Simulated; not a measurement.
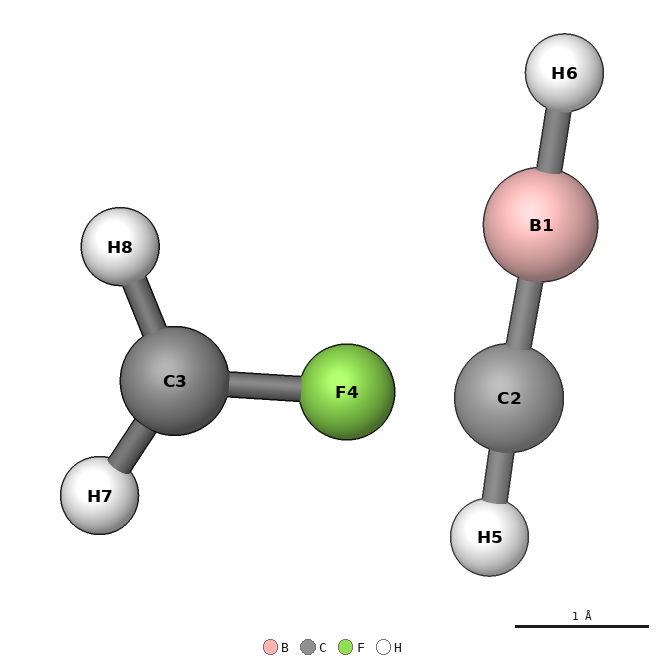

Computed geometry: PBE-D4/def2-SVP optimisation. No frequency run is at hand to confirm it as a minimum.

What are the angles C2–B1–H6, B1–C2–H5, F4–C3–H7, F4–C3–H8, H7–C3–H8?

```
   angle  degrees
C2–B1–H6    177.8
B1–C2–H5    177.7
F4–C3–H7    115.9
F4–C3–H8    116.0
H7–C3–H8    124.0
```

Timing: the run behind this (8 atoms in its input) took 47 s of wall time on 2 threads of Arm Neoverse V1. The host was shared, and the program was a development build.
